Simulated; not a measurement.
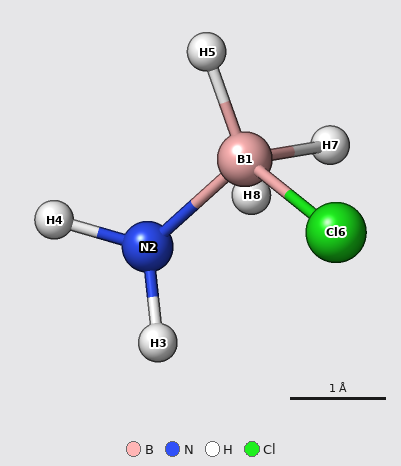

Figure 1. The starting structure (ball-and-stick view, seen at a tilt; atoms are numbered from 1 in the order of the input). Bond lengths as drawn: B–Cl 1.83 Å, B–H 1.21 to 1.43 Å, B–N 1.57 Å and H–N 1.02 to 1.03 Å.

# Molecular dynamics of BNH$_{5}$Cl (part 1 of 5)

System: BNH$_{5}$Cl.
Method: RKS BLYP-D4/def2-SVP.

It belongs to a series of runs on one base structure; here: dynamics from the highest image of the converged band. Figures and captions count atoms from 1; the log counts them from 0 in places.

**The input**
```yaml
crystal:
  periodic: [false, false, false]
  atoms:
    - { symbol: B, position_ang: [-0.066677, 0.160669, 0.263037] }
    - { symbol: "N", position_ang: [-0.090397, 0.243819, 1.826828] }
    - { symbol: H, position_ang: [-0.967021, -0.03254, 2.281052] }
    - { symbol: H, position_ang: [0.730427, -0.098329, 2.335208] }
    - { symbol: H, position_ang: [1.049351, 0.05531, -0.199613] }
    - { symbol: Cl, position_ang: [-1.405977, -0.798246, -0.5245] }
    - { symbol: H, position_ang: [-0.370538, 1.543603, 0.0381] }
    - { symbol: H, position_ang: [-0.249868, 1.379512, 1.045288] }
basis:
  gaussian: { orbitals: def2-SVP }
hamiltonian:
  xc: blyp
  dispersion: d4
md:
  timestep: 0.5
  n_steps: 200
  ensemble: nve
  temperature: 100.0
  initial_velocities: maxwell_boltzmann
  seed: 6046
```

Hardware: 2 threads of Intel Xeon @ 2.50GHz (Skylake/Cascade Lake), 12 GiB of memory available, shared host.

Run as:
```bash
dft run input.yaml --threads 2 --pin off --max-ram 3072MiB --backend cpu --events-out ev --progress --plain --runs-dir out
```

**What the program printed**
```
Engine: dft, x86_64-unknown-linux-gnu
Functional definition: BLYP
  parameter beta = 0.0042
  parameter a = 0.04918
  parameter b = 0.132
  parameter c = 0.2533
  parameter d = 0.349
  exchange = b88_x(beta = beta)
  correlation = lyp_c(a = a, b = b, c = c, d = d)
811 factors; their error is unknown
mean field evaluation 1: about -14756.0956 eV, gradient 5.8e1 eV
mean field evaluation 2: about -14734.3564 eV, gradient 1.1e2 eV
mean field evaluation 4: about -14763.1838 eV, gradient 5.3e0 eV
mean field evaluation 8: about -14763.2287 eV, gradient 2.0e-1 eV
mean field evaluation 16: about -14763.2288 eV, gradient 2.3e-5 eV
mean field -14763.22881021 eV, -542.5386518995 hartree, gradient 2.3e-5 eV, S^2 0.000000; 0 other end points of the search recorded, 0 dependent functions left out
the calculation of the forces begins
reference -14763.22910141 eV, -542.5386626008 hartree; 17, 17 occupied and 54, 54 virtual orbitals, 811 factors
md step     0: t =     0.00 fs  T =   100.0 K  F+E_penalty+E_count = -14763.50425666 eV  E_kin = 0.077556 eV  conserved = -14763.42670066 eV  (26 SCF iters)
these checks for a lower state are left out or cut short: starts, cluster_reference, orbital_swaps, neighbouring_geometries, increment
811 factors; their error is unknown
mean field -14763.22682669 eV, -542.5385790063 hartree, gradient 1.3e-5 eV, S^2 0.000000; 0 other end points of the search recorded, 0 dependent functions left out
the calculation of the forces begins
reference -14763.22711775 eV, -542.5385897027 hartree; 17, 17 occupied and 54, 54 virtual orbitals, 811 factors
md step     1: t =     0.50 fs  T =    97.0 K  F+E_penalty+E_count = -14763.50190318 eV  E_kin = 0.075245 eV  conserved = -14763.42665772 eV  (31 SCF iters)
[... from here on the SCF iterations and repeated set-up lines of each step are left out, up to the last step ...]
md step     2: t =     1.00 fs  T =    89.1 K  F+E_penalty+E_count = -14763.49562723 eV  E_kin = 0.069083 eV  conserved = -14763.42654464 eV  (31 SCF iters)
md step     3: t =     1.50 fs  T =    78.4 K  F+E_penalty+E_count = -14763.48719540 eV  E_kin = 0.060792 eV  conserved = -14763.42640340 eV  (30 SCF iters)
md step     4: t =     2.00 fs  T =    67.7 K  F+E_penalty+E_count = -14763.47881223 eV  E_kin = 0.052526 eV  conserved = -14763.42628664 eV  (31 SCF iters)
md step     5: t =     2.50 fs  T =    59.4 K  F+E_penalty+E_count = -14763.47230357 eV  E_kin = 0.046069 eV  conserved = -14763.42623462 eV  (31 SCF iters)
md step     6: t =     3.00 fs  T =    54.5 K  F+E_penalty+E_count = -14763.46849214 eV  E_kin = 0.042235 eV  conserved = -14763.42625721 eV  (31 SCF iters)
md step     7: t =     3.50 fs  T =    52.5 K  F+E_penalty+E_count = -14763.46704036 eV  E_kin = 0.040709 eV  conserved = -14763.42633163 eV  (31 SCF iters)
md step     8: t =     4.00 fs  T =    52.1 K  F+E_penalty+E_count = -14763.46679524 eV  E_kin = 0.040378 eV  conserved = -14763.42641693 eV  (31 SCF iters)
md step     9: t =     4.50 fs  T =    51.5 K  F+E_penalty+E_count = -14763.46641986 eV  E_kin = 0.039945 eV  conserved = -14763.42647476 eV  (31 SCF iters)
md step    10: t =     5.00 fs  T =    49.7 K  F+E_penalty+E_count = -14763.46499473 eV  E_kin = 0.038510 eV  conserved = -14763.42648471 eV  (31 SCF iters)
md step    11: t =     5.50 fs  T =    46.3 K  F+E_penalty+E_count = -14763.46234786 eV  E_kin = 0.035899 eV  conserved = -14763.42644879 eV  (31 SCF iters)
md step    12: t =     6.00 fs  T =    42.1 K  F+E_penalty+E_count = -14763.45903313 eV  E_kin = 0.032646 eV  conserved = -14763.42638680 eV  (30 SCF iters)
md step    13: t =     6.50 fs  T =    38.3 K  F+E_penalty+E_count = -14763.45602114 eV  E_kin = 0.029694 eV  conserved = -14763.42632753 eV  (31 SCF iters)
md step    14: t =     7.00 fs  T =    36.0 K  F+E_penalty+E_count = -14763.45425098 eV  E_kin = 0.027955 eV  conserved = -14763.42629602 eV  (31 SCF iters)
md step    15: t =     7.50 fs  T =    36.0 K  F+E_penalty+E_count = -14763.45423322 eV  E_kin = 0.027929 eV  conserved = -14763.42630402 eV  (31 SCF iters)
md step    16: t =     8.00 fs  T =    38.1 K  F+E_penalty+E_count = -14763.45586433 eV  E_kin = 0.029520 eV  conserved = -14763.42634470 eV  (27 SCF iters)
md step    17: t =     8.50 fs  T =    41.4 K  F+E_penalty+E_count = -14763.45853040 eV  E_kin = 0.032135 eV  conserved = -14763.42639585 eV  (31 SCF iters)
md step    18: t =     9.00 fs  T =    45.2 K  F+E_penalty+E_count = -14763.46145181 eV  E_kin = 0.035022 eV  conserved = -14763.42642976 eV  (31 SCF iters)
md step    19: t =     9.50 fs  T =    48.6 K  F+E_penalty+E_count = -14763.46411557 eV  E_kin = 0.037690 eV  conserved = -14763.42642530 eV  (30 SCF iters)
md step    20: t =    10.00 fs  T =    51.9 K  F+E_penalty+E_count = -14763.46660491 eV  E_kin = 0.040227 eV  conserved = -14763.42637798 eV  (31 SCF iters)
md step    21: t =    10.50 fs  T =    55.9 K  F+E_penalty+E_count = -14763.46966942 eV  E_kin = 0.043366 eV  conserved = -14763.42630329 eV  (31 SCF iters)
md step    22: t =    11.00 fs  T =    62.2 K  F+E_penalty+E_count = -14763.47447603 eV  E_kin = 0.048242 eV  conserved = -14763.42623365 eV  (31 SCF iters)
md step    23: t =    11.50 fs  T =    72.1 K  F+E_penalty+E_count = -14763.48210619 eV  E_kin = 0.055902 eV  conserved = -14763.42620449 eV  (31 SCF iters)
md step    24: t =    12.00 fs  T =    86.1 K  F+E_penalty+E_count = -14763.49301034 eV  E_kin = 0.066774 eV  conserved = -14763.42623617 eV  (30 SCF iters)
md step    25: t =    12.50 fs  T =   103.6 K  F+E_penalty+E_count = -14763.50669800 eV  E_kin = 0.080377 eV  conserved = -14763.42632114 eV  (31 SCF iters)
md step    26: t =    13.00 fs  T =   123.1 K  F+E_penalty+E_count = -14763.52185626 eV  E_kin = 0.095436 eV  conserved = -14763.42642009 eV  (31 SCF iters, 3 dispersion substeps)
md step    27: t =    13.50 fs  T =   142.4 K  F+E_penalty+E_count = -14763.53690869 eV  E_kin = 0.110417 eV  conserved = -14763.42649177 eV  (30 SCF iters, 3 dispersion substeps)
md step    28: t =    14.00 fs  T =   160.2 K  F+E_penalty+E_count = -14763.55072457 eV  E_kin = 0.124224 eV  conserved = -14763.42650056 eV  (30 SCF iters, 3 dispersion substeps)
md step    29: t =    14.50 fs  T =   176.4 K  F+E_penalty+E_count = -14763.56321262 eV  E_kin = 0.136778 eV  conserved = -14763.42643477 eV  (29 SCF iters, 3 dispersion substeps)
md step    30: t =    15.00 fs  T =   192.4 K  F+E_penalty+E_count = -14763.57553714 eV  E_kin = 0.149226 eV  conserved = -14763.42631096 eV  (30 SCF iters, 3 dispersion substeps)
md step    31: t =    15.50 fs  T =   211.1 K  F+E_penalty+E_count = -14763.58986673 eV  E_kin = 0.163697 eV  conserved = -14763.42616933 eV  (30 SCF iters, 3 dispersion substeps)
md step    32: t =    16.00 fs  T =   235.5 K  F+E_penalty+E_count = -14763.60870703 eV  E_kin = 0.182645 eV  conserved = -14763.42606200 eV  (30 SCF iters, 3 dispersion substeps)
md step    33: t =    16.50 fs  T =   268.2 K  F+E_penalty+E_count = -14763.63401502 eV  E_kin = 0.207981 eV  conserved = -14763.42603444 eV  (30 SCF iters, 3 dispersion substeps)
md step    34: t =    17.00 fs  T =   309.9 K  F+E_penalty+E_count = -14763.66643786 eV  E_kin = 0.240335 eV  conserved = -14763.42610287 eV  (27 SCF iters, 3 dispersion substeps)
md step    35: t =    17.50 fs  T =   359.5 K  F+E_penalty+E_count = -14763.70507275 eV  E_kin = 0.278829 eV  conserved = -14763.42624334 eV  (30 SCF iters, 3 dispersion substeps)
md step    36: t =    18.00 fs  T =   414.6 K  F+E_penalty+E_count = -14763.74792348 eV  E_kin = 0.321527 eV  conserved = -14763.42639685 eV  (30 SCF iters, 3 dispersion substeps)
md step    37: t =    18.50 fs  T =   472.4 K  F+E_penalty+E_count = -14763.79287036 eV  E_kin = 0.366375 eV  conserved = -14763.42649508 eV  (29 SCF iters, 3 dispersion substeps)
md step    38: t =    19.00 fs  T =   531.5 K  F+E_penalty+E_count = -14763.83870621 eV  E_kin = 0.412210 eV  conserved = -14763.42649626 eV  (30 SCF iters, 3 dispersion substeps)
md step    39: t =    19.50 fs  T =   592.2 K  F+E_penalty+E_count = -14763.88570149 eV  E_kin = 0.459284 eV  conserved = -14763.42641743 eV  (29 SCF iters, 3 dispersion substeps)
md step    40: t =    20.00 fs  T =   656.2 K  F+E_penalty+E_count = -14763.93527858 eV  E_kin = 0.508947 eV  conserved = -14763.42633193 eV  (29 SCF iters, 3 dispersion substeps)
md step    41: t =    20.50 fs  T =   725.3 K  F+E_penalty+E_count = -14763.98887062 eV  E_kin = 0.562548 eV  conserved = -14763.42632251 eV  (29 SCF iters, 3 dispersion substeps)
md step    42: t =    21.00 fs  T =   799.8 K  F+E_penalty+E_count = -14764.04668031 eV  E_kin = 0.620261 eV  conserved = -14763.42641945 eV  (29 SCF iters, 3 dispersion substeps)
md step    43: t =    21.50 fs  T =   877.6 K  F+E_penalty+E_count = -14764.10723429 eV  E_kin = 0.680653 eV  conserved = -14763.42658105 eV  (29 SCF iters, 3 dispersion substeps)
md step    44: t =    22.00 fs  T =   955.8 K  F+E_penalty+E_count = -14764.16801989 eV  E_kin = 0.741289 eV  conserved = -14763.42673106 eV  (29 SCF iters, 3 dispersion substeps)
md step    45: t =    22.50 fs  T =  1031.3 K  F+E_penalty+E_count = -14764.22665941 eV  E_kin = 0.799847 eV  conserved = -14763.42681280 eV  (28 SCF iters, 3 dispersion substeps)
md step    46: t =    23.00 fs  T =  1102.4 K  F+E_penalty+E_count = -14764.28180737 eV  E_kin = 0.854992 eV  conserved = -14763.42681537 eV  (29 SCF iters, 3 dispersion substeps)
md step    47: t =    23.50 fs  T =  1168.9 K  F+E_penalty+E_count = -14764.33335222 eV  E_kin = 0.906587 eV  conserved = -14763.42676548 eV  (28 SCF iters, 3 dispersion substeps)
md step    48: t =    24.00 fs  T =  1231.8 K  F+E_penalty+E_count = -14764.38204070 eV  E_kin = 0.955335 eV  conserved = -14763.42670596 eV  (28 SCF iters, 3 dispersion substeps)
md step    49: t =    24.50 fs  T =  1292.2 K  F+E_penalty+E_count = -14764.42885421 eV  E_kin = 1.002176 eV  conserved = -14763.42667840 eV  (28 SCF iters, 3 dispersion substeps)
md step    50: t =    25.00 fs  T =  1350.8 K  F+E_penalty+E_count = -14764.47436916 eV  E_kin = 1.047659 eV  conserved = -14763.42671059 eV  (28 SCF iters, 3 dispersion substeps)
md step    51: t =    25.50 fs  T =  1407.4 K  F+E_penalty+E_count = -14764.51828455 eV  E_kin = 1.091485 eV  conserved = -14763.42679967 eV  (29 SCF iters, 3 dispersion substeps)
md step    52: t =    26.00 fs  T =  1460.3 K  F+E_penalty+E_count = -14764.55941733 eV  E_kin = 1.132517 eV  conserved = -14763.42690028 eV  (28 SCF iters, 3 dispersion substeps)
md step    53: t =    26.50 fs  T =  1507.9 K  F+E_penalty+E_count = -14764.59638136 eV  E_kin = 1.169440 eV  conserved = -14763.42694099 eV  (27 SCF iters, 3 dispersion substeps)
md step    54: t =    27.00 fs  T =  1549.6 K  F+E_penalty+E_count = -14764.62867352 eV  E_kin = 1.201800 eV  conserved = -14763.42687310 eV  (28 SCF iters, 3 dispersion substeps)
md step    55: t =    27.50 fs  T =  1586.8 K  F+E_penalty+E_count = -14764.65737065 eV  E_kin = 1.230644 eV  conserved = -14763.42672700 eV  (28 SCF iters, 3 dispersion substeps)
md step    56: t =    28.00 fs  T =  1622.1 K  F+E_penalty+E_count = -14764.68465965 eV  E_kin = 1.258059 eV  conserved = -14763.42660115 eV  (29 SCF iters, 3 dispersion substeps)
md step    57: t =    28.50 fs  T =  1657.9 K  F+E_penalty+E_count = -14764.71238078 eV  E_kin = 1.285804 eV  conserved = -14763.42657702 eV  (29 SCF iters, 3 dispersion substeps)
md step    58: t =    29.00 fs  T =  1694.5 K  F+E_penalty+E_count = -14764.74085929 eV  E_kin = 1.314224 eV  conserved = -14763.42663520 eV  (29 SCF iters, 3 dispersion substeps)
md step    59: t =    29.50 fs  T =  1731.0 K  F+E_penalty+E_count = -14764.76919563 eV  E_kin = 1.342514 eV  conserved = -14763.42668143 eV  (29 SCF iters, 3 dispersion substeps)
md step    60: t =    30.00 fs  T =  1766.4 K  F+E_penalty+E_count = -14764.79663360 eV  E_kin = 1.369981 eV  conserved = -14763.42665261 eV  (28 SCF iters, 3 dispersion substeps)
md step    61: t =    30.50 fs  T =  1801.2 K  F+E_penalty+E_count = -14764.82352032 eV  E_kin = 1.396950 eV  conserved = -14763.42657055 eV  (28 SCF iters, 3 dispersion substeps)
md step    62: t =    31.00 fs  T =  1836.8 K  F+E_penalty+E_count = -14764.85102043 eV  E_kin = 1.424512 eV  conserved = -14763.42650884 eV  (29 SCF iters, 3 dispersion substeps)
md step    63: t =    31.50 fs  T =  1874.1 K  F+E_penalty+E_count = -14764.88002013 eV  E_kin = 1.453490 eV  conserved = -14763.42652995 eV  (28 SCF iters, 3 dispersion substeps)
md step    64: t =    32.00 fs  T =  1912.9 K  F+E_penalty+E_count = -14764.91020440 eV  E_kin = 1.483564 eV  conserved = -14763.42664010 eV  (28 SCF iters, 3 dispersion substeps)
md step    65: t =    32.50 fs  T =  1951.0 K  F+E_penalty+E_count = -14764.93994598 eV  E_kin = 1.513144 eV  conserved = -14763.42680164 eV  (28 SCF iters, 3 dispersion substeps)
md step    66: t =    33.00 fs  T =  1985.5 K  F+E_penalty+E_count = -14764.96687289 eV  E_kin = 1.539913 eV  conserved = -14763.42695987 eV  (28 SCF iters, 3 dispersion substeps)
md step    67: t =    33.50 fs  T =  2013.6 K  F+E_penalty+E_count = -14764.98869244 eV  E_kin = 1.561636 eV  conserved = -14763.42705651 eV  (29 SCF iters, 3 dispersion substeps)
md step    68: t =    34.00 fs  T =  2033.4 K  F+E_penalty+E_count = -14765.00409316 eV  E_kin = 1.577061 eV  conserved = -14763.42703244 eV  (28 SCF iters, 3 dispersion substeps)
md step    69: t =    34.50 fs  T =  2046.0 K  F+E_penalty+E_count = -14765.01361963 eV  E_kin = 1.586757 eV  conserved = -14763.42686245 eV  (28 SCF iters, 3 dispersion substeps)
md step    70: t =    35.00 fs  T =  2054.5 K  F+E_penalty+E_count = -14765.02001888 eV  E_kin = 1.593423 eV  conserved = -14763.42659564 eV  (28 SCF iters, 3 dispersion substeps)
md step    71: t =    35.50 fs  T =  2064.4 K  F+E_penalty+E_count = -14765.02743105 eV  E_kin = 1.601067 eV  conserved = -14763.42636454 eV  (28 SCF iters, 3 dispersion substeps)
md step    72: t =    36.00 fs  T =  2079.9 K  F+E_penalty+E_count = -14765.03937734 eV  E_kin = 1.613071 eV  conserved = -14763.42630665 eV  (27 SCF iters, 3 dispersion substeps)
md step    73: t =    36.50 fs  T =  2101.9 K  F+E_penalty+E_count = -14765.05664883 eV  E_kin = 1.630179 eV  conserved = -14763.42646949 eV  (27 SCF iters, 3 dispersion substeps)
md step    74: t =    37.00 fs  T =  2127.4 K  F+E_penalty+E_count = -14765.07664114 eV  E_kin = 1.649890 eV  conserved = -14763.42675109 eV  (28 SCF iters, 3 dispersion substeps)
md step    75: t =    37.50 fs  T =  2150.6 K  F+E_penalty+E_count = -14765.09489190 eV  E_kin = 1.667914 eV  conserved = -14763.42697772 eV  (28 SCF iters, 3 dispersion substeps)
md step    76: t =    38.00 fs  T =  2167.1 K  F+E_penalty+E_count = -14765.10771564 eV  E_kin = 1.680689 eV  conserved = -14763.42702695 eV  (28 SCF iters, 3 dispersion substeps)
md step    77: t =    38.50 fs  T =  2175.5 K  F+E_penalty+E_count = -14765.11408549 eV  E_kin = 1.687193 eV  conserved = -14763.42689268 eV  (28 SCF iters, 3 dispersion substeps)
md step    78: t =    39.00 fs  T =  2177.9 K  F+E_penalty+E_count = -14765.11576907 eV  E_kin = 1.689104 eV  conserved = -14763.42666532 eV  (28 SCF iters, 3 dispersion substeps)
md step    79: t =    39.50 fs  T =  2178.5 K  F+E_penalty+E_count = -14765.11600177 eV  E_kin = 1.689536 eV  conserved = -14763.42646603 eV  (28 SCF iters, 3 dispersion substeps)
md step    80: t =    40.00 fs  T =  2180.7 K  F+E_penalty+E_count = -14765.11767112 eV  E_kin = 1.691282 eV  conserved = -14763.42638886 eV  (28 SCF iters, 3 dispersion substeps)
md step    81: t =    40.50 fs  T =  2186.1 K  F+E_penalty+E_count = -14765.12189882 eV  E_kin = 1.695431 eV  conserved = -14763.42646763 eV  (27 SCF iters, 3 dispersion substeps)
md step    82: t =    41.00 fs  T =  2193.1 K  F+E_penalty+E_count = -14765.12752458 eV  E_kin = 1.700861 eV  conserved = -14763.42666323 eV  (28 SCF iters, 3 dispersion substeps)
md step    83: t =    41.50 fs  T =  2198.2 K  F+E_penalty+E_count = -14765.13168638 eV  E_kin = 1.704810 eV  conserved = -14763.42687592 eV  (28 SCF iters, 3 dispersion substeps)
md step    84: t =    42.00 fs  T =  2197.6 K  F+E_penalty+E_count = -14765.13132579 eV  E_kin = 1.704338 eV  conserved = -14763.42698772 eV  (28 SCF iters, 3 dispersion substeps)
md step    85: t =    42.50 fs  T =  2189.4 K  F+E_penalty+E_count = -14765.12497187 eV  E_kin = 1.698046 eV  conserved = -14763.42692632 eV  (27 SCF iters, 3 dispersion substeps)
md step    86: t =    43.00 fs  T =  2175.3 K  F+E_penalty+E_count = -14765.11379648 eV  E_kin = 1.687072 eV  conserved = -14763.42672403 eV  (28 SCF iters, 3 dispersion substeps)
md step    87: t =    43.50 fs  T =  2159.1 K  F+E_penalty+E_count = -14765.10106520 eV  E_kin = 1.674548 eV  conserved = -14763.42651682 eV  (28 SCF iters, 3 dispersion substeps)
md step    88: t =    44.00 fs  T =  2145.1 K  F+E_penalty+E_count = -14765.09006856 eV  E_kin = 1.663619 eV  conserved = -14763.42644955 eV  (28 SCF iters, 3 dispersion substeps)
md step    89: t =    44.50 fs  T =  2134.4 K  F+E_penalty+E_count = -14765.08194834 eV  E_kin = 1.655388 eV  conserved = -14763.42656004 eV  (28 SCF iters, 3 dispersion substeps)
md step    90: t =    45.00 fs  T =  2125.4 K  F+E_penalty+E_count = -14765.07511109 eV  E_kin = 1.648353 eV  conserved = -14763.42675815 eV  (29 SCF iters, 3 dispersion substeps)
md step    91: t =    45.50 fs  T =  2114.1 K  F+E_penalty+E_count = -14765.06654097 eV  E_kin = 1.639626 eV  conserved = -14763.42691546 eV  (29 SCF iters, 3 dispersion substeps)
md step    92: t =    46.00 fs  T =  2097.5 K  F+E_penalty+E_count = -14765.05372576 eV  E_kin = 1.626764 eV  conserved = -14763.42696180 eV  (29 SCF iters, 3 dispersion substeps)
md step    93: t =    46.50 fs  T =  2074.5 K  F+E_penalty+E_count = -14765.03577514 eV  E_kin = 1.608871 eV  conserved = -14763.42690402 eV  (27 SCF iters, 3 dispersion substeps)
md step    94: t =    47.00 fs  T =  2045.7 K  F+E_penalty+E_count = -14765.01337580 eV  E_kin = 1.586586 eV  conserved = -14763.42679019 eV  (28 SCF iters, 3 dispersion substeps)
md step    95: t =    47.50 fs  T =  2013.3 K  F+E_penalty+E_count = -14764.98807932 eV  E_kin = 1.561408 eV  conserved = -14763.42667106 eV  (28 SCF iters, 3 dispersion substeps)
md step    96: t =    48.00 fs  T =  1979.1 K  F+E_penalty+E_count = -14764.96152101 eV  E_kin = 1.534939 eV  conserved = -14763.42658248 eV  (28 SCF iters, 3 dispersion substeps)
md step    97: t =    48.50 fs  T =  1944.8 K  F+E_penalty+E_count = -14764.93486068 eV  E_kin = 1.508318 eV  conserved = -14763.42654313 eV  (28 SCF iters, 3 dispersion substeps)
md step    98: t =    49.00 fs  T =  1910.8 K  F+E_penalty+E_count = -14764.90850828 eV  E_kin = 1.481959 eV  conserved = -14763.42654891 eV  (28 SCF iters, 3 dispersion substeps)
md step    99: t =    49.50 fs  T =  1876.9 K  F+E_penalty+E_count = -14764.88222072 eV  E_kin = 1.455653 eV  conserved = -14763.42656735 eV  (27 SCF iters, 3 dispersion substeps)
md step   100: t =    50.00 fs  T =  1842.6 K  F+E_penalty+E_count = -14764.85563413 eV  E_kin = 1.429086 eV  conserved = -14763.42654851 eV  (28 SCF iters, 3 dispersion substeps)
md step   101: t =    50.50 fs  T =  1808.4 K  F+E_penalty+E_count = -14764.82901754 eV  E_kin = 1.402553 eV  conserved = -14763.42646420 eV  (28 SCF iters, 3 dispersion substeps)
md step   102: t =    51.00 fs  T =  1775.9 K  F+E_penalty+E_count = -14764.80364709 eV  E_kin = 1.377296 eV  conserved = -14763.42635064 eV  (28 SCF iters, 3 dispersion substeps)
md step   103: t =    51.50 fs  T =  1747.0 K  F+E_penalty+E_count = -14764.78122975 eV  E_kin = 1.354939 eV  conserved = -14763.42629102 eV  (28 SCF iters, 3 dispersion substeps)
md step   104: t =    52.00 fs  T =  1723.1 K  F+E_penalty+E_count = -14764.76266952 eV  E_kin = 1.336335 eV  conserved = -14763.42633421 eV  (28 SCF iters, 3 dispersion substeps)
md step   105: t =    52.50 fs  T =  1703.2 K  F+E_penalty+E_count = -14764.74737317 eV  E_kin = 1.320942 eV  conserved = -14763.42643145 eV  (28 SCF iters, 3 dispersion substeps)
md step   106: t =    53.00 fs  T =  1685.9 K  F+E_penalty+E_count = -14764.73396471 eV  E_kin = 1.307485 eV  conserved = -14763.42647963 eV  (28 SCF iters, 3 dispersion substeps)
md step   107: t =    53.50 fs  T =  1670.2 K  F+E_penalty+E_count = -14764.72179316 eV  E_kin = 1.295373 eV  conserved = -14763.42642012 eV  (28 SCF iters, 3 dispersion substeps)
```
